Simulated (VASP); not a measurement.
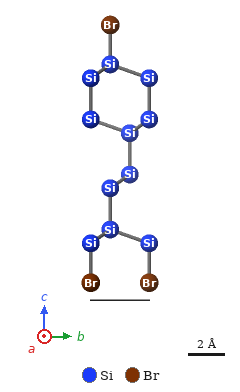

A slab of composition Si4Br, before the relaxation. The picture is a ball-and-stick view of the 2 × 1 repeat of the cell, outlined in the plane, without the vacuum, seen along the a axis.

The run lets the atoms move in a fixed cell.

Computed with Kohn-Sham DFT of a periodic cell, r2SCAN, VASP PAW PBE potentials, recommended in VASP 6.6.1.

The input:
```
ALGO = Normal
DIPOL = 0.5 0.5 0.500
EDIFF = 1E-6
EDIFFG = -0.01
ENCUT = 520
IBRION = 2
IDIPOL = 3
ISIF = 2
ISMEAR = 0
KPAR = 4
LASPH = T
LCHARG = F
LDIPOL = T
LMIXTAU = T
LREAL = F
LWAVE = F
METAGGA = R2SCAN
NELM = 120
NSW = 90
PREC = Accurate
SIGMA = 0.03
```

Launched with:
```bash
cat potpaw_PBE.64/Si/POTCAR potpaw_PBE.64/Br/POTCAR > POTCAR
mpirun -np 4 vasp_std > vasp.out
```

The structure:
```xyz
10
Lattice="3.8467 0.0000 0.0000 -1.9233 3.3313 0.0000 0.0000 0.0000 28.7075" Properties=species:S:1:pos:R:3 pbc="T T T"
Si    0.0000    0.0000    9.2500
Si    1.9233    1.1104   10.0352
Si    1.9233    1.1104   12.3908
Si    0.0000    2.2209   13.1760
Si    0.0000    2.2209   15.5316
Si    0.0000    0.0000   16.3168
Si    0.0000    0.0000   18.6723
Si    1.9233    1.1104   19.4575
Br    1.9233    1.1104   21.7075
Br    0.0000    0.0000    7.0000
```

Question: Where does the relaxation end?

Answer: The largest moves relative to the layer's centre, 0.043 Å, are those of Br atoms. By element the largest moves are Br 0.043 Å, Si 0.018 Å. The cell stays as it was. Some distances before and after: Br–Si 2.250 → 2.225 Å. After 14 geometry steps the energy has fallen by 17.2 meV per cell of the calculation. The largest force component goes from 0.37 to 0.0097 eV/Å.

Time and hardware: the r2SCAN relaxation behind this (10 atoms in its input) took 53 min on 4 MPI ranks of Intel Xeon Platinum 8488C (Sapphire Rapids). The host was shared with other jobs, which can slow a run.
